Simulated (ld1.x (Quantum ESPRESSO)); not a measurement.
# Pseudopotential generation for selenium: ultrasoft, PBEsol

Task: generate the file, and judge it by its errors in other configurations, its logarithmic derivatives, its ghosts and its cutoff.

The numbers are computed with ld1.x (Quantum ESPRESSO) 7.5 (PBEsol, scalar-relativistic, spin-unpolarised reference atom).

### 1 Settings

The settings as typed:

```json
{
 "element": "selenium (Se, Z = 34)",
 "type": "ultrasoft",
 "frozen core": "[Ne]",
 "valence charge": "24",
 "reference configuration": "3s2 3p6 3d10 4s1 4p5",
 "partial waves": "3s (bound): rcut 0.95, rcutus 1.15 bohr; 4s (bound): rcut 0.95, rcutus 1.15 bohr; 3p (bound): rcut 0.90, rcutus 0.95 bohr; 4p (bound): rcut 0.90, rcutus 0.95 bohr; 3d (bound): rcut 0.95, rcutus 1.15 bohr; 3d channel at -3.2 Ry: rcut 0.95, rcutus 1.15 bohr; 4f channel at 0.35 Ry: rcut 0.95, rcutus 1.00 bohr",
 "local potential": "all-electron potential smoothed inside 0.75 bohr (lloc = -1)",
 "core correction": "not asked for",
 "augmentation charge": "PSQ, radius 0.85 bohr"
}
```

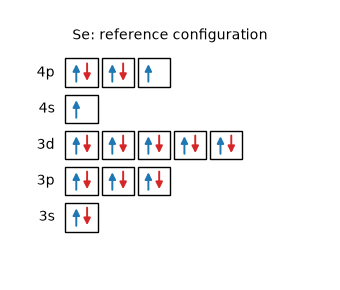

The outer shells as boxes. The arrows follow Hund's rule for the drawing; the calculation itself is spin-unpolarised.

The nodes and maxima of the atom's own shells, from an earlier all-electron run, set the scale for the radii.

All-electron outer shells of the reference configuration (PBEsol, scalar-relativistic, ld1.x):

| shell | level (eV) | outermost node (bohr) | outermost maximum (bohr) |
| --- | --- | --- | --- |
| 2s | -1607.57 | 0.06 | 0.17 |
| 2p | -1414.54 | – | 0.13 |
| 3s | -214.72 | 0.24 | 0.50 |
| 3p | -154.38 | 0.21 | 0.50 |
| 3d | -54.71 | – | 0.45 |
| 4s | -18.12 | 0.70 | 1.51 |
| 4p | -7.13 | 0.74 | 1.80 |

### 2 The generation run

The input, Se.in:

```
 &input
   title='Se', zed=34., rel=1, dft='PBESOL', iswitch=3,
   config='[Ar] 3d10 4s1 4p5 4f-2',
   nld=4, rlderiv=1.25, eminld=-18.0, emaxld=5.0, deld=0.04
 /
 &inputp
   pseudotype=3, tm=.true., lloc=-1, rcloc=0.75,
   nlcc=.false.,
   which_augfun='PSQ', rmatch_augfun=0.85,
   file_pseudopw='Se.UPF', file_wfcaegen='ae.wfc', file_wfcncgen='nc.wfc', file_beta='beta', file_chi='chi', file_wfcusgen='us.wfc'
 /
7
3S  1  0   2.00   0.00  0.95  1.15  0.0
4S  2  0   1.00   0.00  0.95  1.15  0.0
3P  2  1   6.00   0.00  0.90  0.95  0.0
4P  3  1   5.00   0.00  0.90  0.95  0.0
3D  3  2  10.00   0.00  0.95  1.15  0.0
3D  3  2   0.00  -3.20  0.95  1.15  0.0
4F  4  3  -2.00   0.35  0.95  1.00  0.0
 &test
   configts(1)='3s2 3p6 3d10 4s1 4p5'
 /
```

The run is started by

```bash
ld1.x < Se.in > Se.out
```

What the program wrote to Se.out (without the banner and most projector matrices):

```text
     Program LD1 v.7.5

     !!!!!!!!!!!!!!!!!!! WARNING !!!!!!!!!!!!!!!!!!!!!!!
     Message from routine ld1_readin:
     US requires at least two energies per channel 4F
     !!!!!!!!!!!!!!!!!!!!!!!!!!!!!!!!!!!!!!!!!!!!!!!!!!!
     --------------------------- All-electron run ----------------------------

     Se
     scalar relativistic calculation

     atomic number is 34.00
     dft =PBESOL   lsd =0 sic =0 latt =0  beta=0.20 tr2=1.0E-14
     Exchange-correlation= PBESOL
                           (   1   4  10   8   0   0   0)
     mesh =1211 r(mesh) =  99.34906 a.u. xmin = -7.00 dx = 0.01250
     1 Ry =  13.60569312 eV, c = 137.03599908

     n l     nl                  e(Ry)          e(Ha)          e(eV)
     1 0     1S 1( 2.00)      -918.5120      -459.2560    -12496.9918
     2 0     2S 1( 2.00)      -118.1541       -59.0770     -1607.5679
     2 1     2P 1( 6.00)      -103.9665       -51.9832     -1414.5362
     3 0     3S 1( 2.00)       -15.7819        -7.8910      -214.7241
     3 1     3P 1( 6.00)       -11.3468        -5.6734      -154.3806
     3 2     3D 1(10.00)        -4.0210        -2.0105       -54.7090
     4 0     4S 1( 1.00)        -1.3317        -0.6659       -18.1189
     4 1     4P 1( 5.00)        -0.5237        -0.2619        -7.1258

     final scf error:  8.5E-15 reached in  38 iterations

     Etot =   -4855.806121 Ry,   -2427.903061 Ha,  -66066.607953 eV

     Ekin =    4954.510088 Ry,    2477.255044 Ha,   67409.543838 eV
     Encl =  -11706.782295 Ry,   -5853.391147 Ha, -159278.887360 eV
     Eh   =    2068.582747 Ry,    1034.291373 Ha,   28144.502050 eV
     Exc  =    -172.116662 Ry,     -86.058331 Ha,   -2341.766481 eV

     normalization and overlap integrals

     s(1S/1S) =  1.000000  <r> =   0.0441  <r2> =    0.0026  r(max) =   0.0287
     s(2S/2S) =  1.000000  <r> =   0.1961  <r2> =    0.0453  r(max) =   0.1651
     s(2P/2P) =  1.000000  <r> =   0.1712  <r2> =    0.0359  r(max) =   0.1318
     s(3S/3S) =  1.000000  <r> =   0.5744  <r2> =    0.3800  r(max) =   0.5021
     s(3P/3P) =  1.000000  <r> =   0.5898  <r2> =    0.4081  r(max) =   0.5021
     s(3D/3D) =  1.000000  <r> =   0.6298  <r2> =    0.4960  r(max) =   0.4544
     s(4S/4S) =  1.000000  <r> =   1.7776  <r2> =    3.6302  r(max) =   1.5085
     s(4P/4P) =  1.000000  <r> =   2.2493  <r2> =    5.9626  r(max) =   1.7970

     ------------------------ End of All-electron run ------------------------

     --------------------- Generating US pseudopotential ---------------------

      Generating local potential from pseudized AE potential:
      Matching radius rcloc =   0.7500

      Local pseudo, rcloc= 0.759 Estimated cut-off energy=    42.43 Ry
      Wfc-us  3S rcutus= 1.160  Estimated cut-off energy=    42.39 Ry
      Wfc-us  4S rcutus= 1.160  Estimated cut-off energy=    87.80 Ry
      Wfc-us  3P rcutus= 0.950  Estimated cut-off energy=    93.45 Ry
      Wfc-us  4P rcutus= 0.950  Estimated cut-off energy=   174.98 Ry
      Wfc-us  3D rcutus= 1.160  Estimated cut-off energy=    88.95 Ry
      Wfc-us  3D rcutus= 1.160  Estimated cut-off energy=   108.31 Ry
      Wfc-us  4F rcutus= 0.999  Estimated cut-off energy=   141.01 Ry

     Q pseudized with Bessel functions
     Expected ecutrho=     752.6547 due to l1=  3   l2=  3

     ------------------- End of pseudopotential generation -------------------

     [... the all-electron block is printed once more ...]


     Computing logarithmic derivative in   1.24285
     Computing logarithmic derivative in   1.24285
     Computing the partial wave expansion
     R is outside the sphere for l=    0 j= 0.00
     R is outside the sphere for l=    0 j= 0.00
     R is outside the sphere for l=    1 j= 0.00
     R is outside the sphere for l=    1 j= 0.00
     R is outside the sphere for l=    2 j= 0.00
     R is outside the sphere for l=    2 j= 0.00
     R is outside the sphere for l=    3 j= 0.00

     ---------------------- Testing the pseudopotential ----------------------

     Se
     scalar relativistic calculation

     atomic number is 34.00   valence charge is 24.00
     dft =PBESOL   lsd =0 sic =0 latt =0  beta=0.20 tr2=1.0E-14
     mesh =1211 r(mesh) =  99.34906 xmin = -7.00 dx = 0.01250

     n l     nl             e AE (Ry)        e PS (Ry)    De AE-PS (Ry)
     1 0     3S   1( 2.00)      -15.78193      -15.78155       -0.00039
     2 1     3P   1( 6.00)      -11.34676      -11.34639       -0.00037
     3 2     3D   1(10.00)       -4.02104       -4.02071       -0.00033
     2 0     4S   1( 1.00)       -1.33172       -1.33167       -0.00004
     3 1     4P   1( 5.00)       -0.52374       -0.52366       -0.00007

     eps = 5.0E-15  iter = 15

     Etot =   -4855.806121 Ry,   -2427.903061 Ha,  -66066.607953 eV
     Etotps =  -746.609137 Ry,    -373.304568 Ha,  -10158.134795 eV

     Ekin =     178.481421 Ry,      89.240711 Ha,    2428.363444 eV
     Encl =   -1702.397859 Ry,    -851.198929 Ha,  -23162.302838 eV
     Ehrt =     620.547186 Ry,     310.273593 Ha,    8442.974587 eV
     Ecxc =     -56.523649 Ry,     -28.261824 Ha,    -769.043417 eV
     Epseu=     213.283763 Ry,     106.641882 Ha,    2901.873429 eV

     ---------------------- End of pseudopotential test ----------------------
```

Run time: 2.4 s. Hardware: 1 thread, shared host. (Generation and the later configuration tests together.)

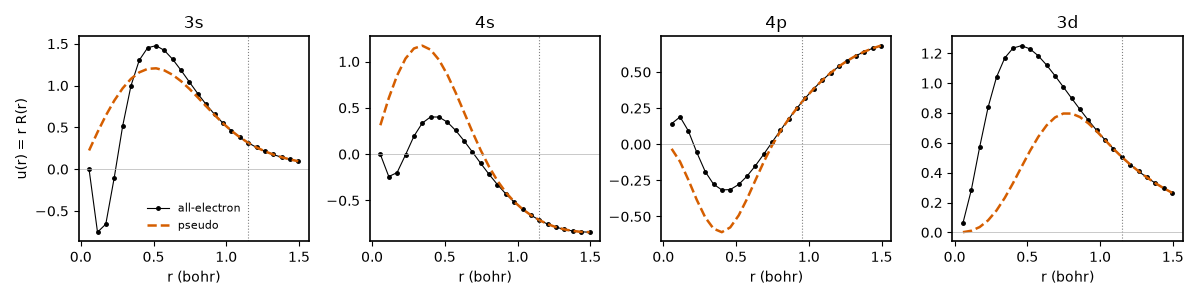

All-electron and pseudo partial waves (3s, 4s, 4p, 3d), with the matching radii dotted. The curves join 26 sampled radii, too few to resolve the innermost nodes.

### 3 Configuration tests

The input, Se.test.in:

```
 &input
   title='Se', zed=34., rel=1, dft='PBESOL', iswitch=2,
   config='[Ar] 3d10 4s1 4p5 4f-2'
 /
 &test
   file_pseudo='Se.UPF', nconf=8,
   configts(1)='3s2 3p6 3d10 4s1 4p5',
   configts(2)='3s2 3p6 3d10 4s2 4p4',
   configts(3)='3s2 3p6 3d10 4s2 4p3',
   configts(4)='3s2 3p6 3d10 4s2 4p2',
   configts(5)='3s2 3p6 3d9 4s2 4p4',
   configts(6)='3s2 3p6 3d10 4s2 4p4.3',
   configts(7)='3s2 3p6 3d10 4s2 4p1',
   configts(8)='3s2 3p6 3d10 4s0 4p6'
 /
```

The run is started by

```bash
ld1.x < Se.test.in > Se.test.out
```

Se.test.out, the pseudopotential blocks:

```text
     ---------------------- Testing the pseudopotential ----------------------

     Se
     scalar relativistic calculation

     atomic number is 34.00   valence charge is 24.00
     dft =PBESOL   lsd =0 sic =0 latt =0  beta=0.20 tr2=1.0E-14
     mesh =1211 r(mesh) =  99.34906 xmin = -7.00 dx = 0.01250

     n l     nl             e AE (Ry)        e PS (Ry)    De AE-PS (Ry)
     1 0     3S   1( 2.00)      -15.78193      -15.78155       -0.00039
     2 1     3P   1( 6.00)      -11.34676      -11.34639       -0.00037
     3 2     3D   1(10.00)       -4.02104       -4.02071       -0.00033
     2 0     4S   1( 1.00)       -1.33172       -1.33167       -0.00004
     3 1     4P   1( 5.00)       -0.52374       -0.52366       -0.00007

     eps = 8.1E-15  iter = 10

     Etot =   -4855.806121 Ry,   -2427.903061 Ha,  -66066.607952 eV
     Etotps =  -746.609136 Ry,    -373.304568 Ha,  -10158.134791 eV

     Ekin =     178.481421 Ry,      89.240711 Ha,    2428.363445 eV
     Encl =   -1702.397858 Ry,    -851.198929 Ha,  -23162.302836 eV
     Ehrt =     620.547186 Ry,     310.273593 Ha,    8442.974587 eV
     Ecxc =     -56.523649 Ry,     -28.261824 Ha,    -769.043417 eV
     Epseu=     213.283763 Ry,     106.641882 Ha,    2901.873430 eV

     ---------------------- End of pseudopotential test ----------------------

     ---------------------- Testing the pseudopotential ----------------------

     Se
     [...]
     n l     nl             e AE (Ry)        e PS (Ry)    De AE-PS (Ry)
     1 0     3S   1( 2.00)      -15.66185      -15.65741       -0.00444
     2 1     3P   1( 6.00)      -11.22730      -11.22254       -0.00477
     3 2     3D   1(10.00)       -3.90422       -3.89805       -0.00618  !
     2 0     4S   1( 2.00)       -1.27091       -1.26916       -0.00175
     3 1     4P   1( 4.00)       -0.47848       -0.47883        0.00034

     eps = 6.2E-15  iter = 16

     Etot =   -4856.606378 Ry,   -2428.303189 Ha,  -66077.495998 eV
     Etotps =  -747.408378 Ry,    -373.704189 Ha,  -10169.009032 eV
     dEtot_ae =      -0.800257 Ry
     dEtot_ps =      -0.799242 Ry,   Delta E=      -0.001015 Ry

     [...]
     ---------------------- End of pseudopotential test ----------------------

     ---------------------- Testing the pseudopotential ----------------------

     Se
     [...]
     n l     nl             e AE (Ry)        e PS (Ry)    De AE-PS (Ry)
     1 0     3S   1( 2.00)      -16.43437      -16.42882       -0.00555  !
     2 1     3P   1( 6.00)      -11.99967      -11.99365       -0.00602  !
     3 2     3D   1(10.00)       -4.67523       -4.66755       -0.00769  !
     2 0     4S   1( 2.00)       -1.97535       -1.97337       -0.00198
     3 1     4P   1( 3.00)       -1.13318       -1.13414        0.00096

     eps = 6.8E-15  iter = 14

     Etot =   -4855.808946 Ry,   -2427.904473 Ha,  -66066.646387 eV
     Etotps =  -746.610202 Ry,    -373.305101 Ha,  -10158.149289 eV
     dEtot_ae =      -0.002825 Ry
     dEtot_ps =      -0.001066 Ry,   Delta E=      -0.001759 Ry

     [...]
     ---------------------- End of pseudopotential test ----------------------

     ---------------------- Testing the pseudopotential ----------------------

     Se
     [...]
     n l     nl             e AE (Ry)        e PS (Ry)    De AE-PS (Ry)
     1 0     3S   1( 2.00)      -17.33509      -17.32780       -0.00729  !
     2 1     3P   1( 6.00)      -12.90001      -12.89198       -0.00803  !
     3 2     3D   1(10.00)       -5.57281       -5.56263       -0.01018  !
     2 0     4S   1( 2.00)       -2.76859       -2.76627       -0.00232
     3 1     4P   1( 2.00)       -1.87353       -1.87577        0.00224

     eps = 5.2E-15  iter = 11

     Etot =   -4854.311980 Ry,   -2427.155990 Ha,  -66046.279128 eV
     Etotps =  -745.111481 Ry,    -372.555741 Ha,  -10137.758155 eV
     dEtot_ae =       1.494141 Ry
     dEtot_ps =       1.497655 Ry,   Delta E=      -0.003514 Ry

     [...]
     ---------------------- End of pseudopotential test ----------------------
```

4 tests gave no usable energy difference (3s2 3p6 3d9 4s2 4p4; 3s2 3p6 3d10 4s2 4p4.3; 3s2 3p6 3d10 4s2 4p1; 3s2 3p6 3d10 4s0 4p6); the test run stopped with "negative rho".

The tests as a table, with energies relative to 3s2 3p6 3d10 4s1 4p5.

```csv
valence configuration,charge,ΔE all-electron (eV),error AE − PS (meV)
3s2 3p6 3d10 4s2 4p4,0,-10.888,-14
3s2 3p6 3d10 4s2 4p3,+1,-0.038,-24
3s2 3p6 3d10 4s2 4p2,+2,20.329,-48
```

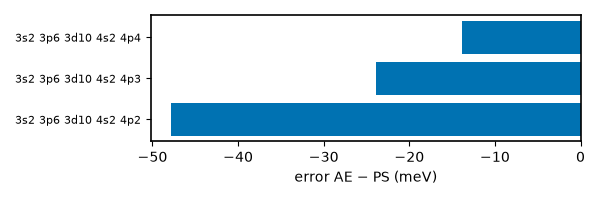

Error of the potential in each test configuration.

### 4 Logarithmic derivatives

Taken from the files of the generation run. The phase is arctan(r·u′/u) with u = r·R, unwrapped, with energies in Ry. A pole is an energy at which the radial function vanishes at the test radius. The pseudo phase is shifted by a multiple of π to meet the all-electron one at the reference energy. Levels narrower than the energy grid can be missing from the poles. Left out: s, p, where the overlap operator is not positive , so their phases aren't trusted. The last column is the largest difference on the grid between −1 and +1 Ry.

| channel | radius (bohr) | reference (Ry) | poles AE | poles PS | window around the reference with phases within 0.05 rad (Ry) | largest difference near zero (rad) |
| --- | --- | --- | --- | --- | --- | --- |
| d | 1.24 | -4.02 | -3.17 | -3.17 | the whole range | 0.000 |
| f | 1.24 | 0.35 | none | none | the whole range | 0.000 |

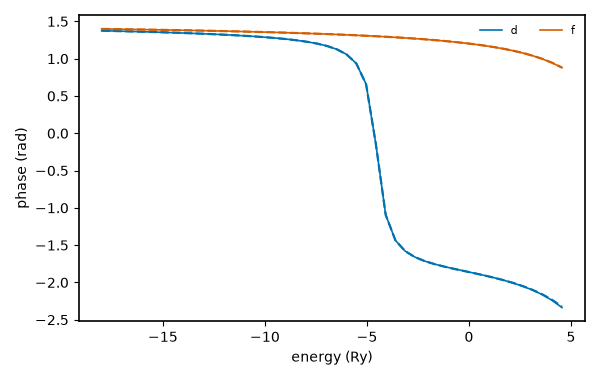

All-electron (solid) and pseudo (dashed) phases against energy.

### 5 Plane-wave convergence, by spherical Bessel functions

This step uses the generator's waves and projectors in a separate script. Basis: spherical Bessel functions vanishing at 20 bohr, q² up to the cutoff; potential fixed at the reference.

No cutoffs are read. The overlap operator is not positive in s, p (lowest eigenvalue -0.860), so the test is not defined there. The ghost test is not conclusive.

### 6 What came out

| quantity | value |
| --- | --- |
| cutoffs | not determined |
| bound ghosts | not determined |
| largest test error (AE − PS) | -48 meV, for 3s2 3p6 3d10 4s2 4p2 (4 tests unsolved) |
| largest phase difference near zero energy, channels read | 0.000 rad |
| lowest eigenvalue of the overlap (Bessel basis) | -0.860 (p) |
| density cutoff estimated by the generator | 753 Ry |

What this shows: The overlap operator is not positive definite in s, p, so a plane-wave run would break down once the basis is large enough. By total energies transferability is fair where solved: the largest error is 48 meV on 20.3 eV, for 3s2 3p6 3d10 4s2 4p2. The test run broke off, so later configurations gave nothing; the verdict rests on few tests. No cutoffs are read. Ghosts could not be judged. Near zero energy the phases of the channels with partial waves that could be evaluated agree within 0.001 rad. All of this concerns the isolated atom, not yet a solid.
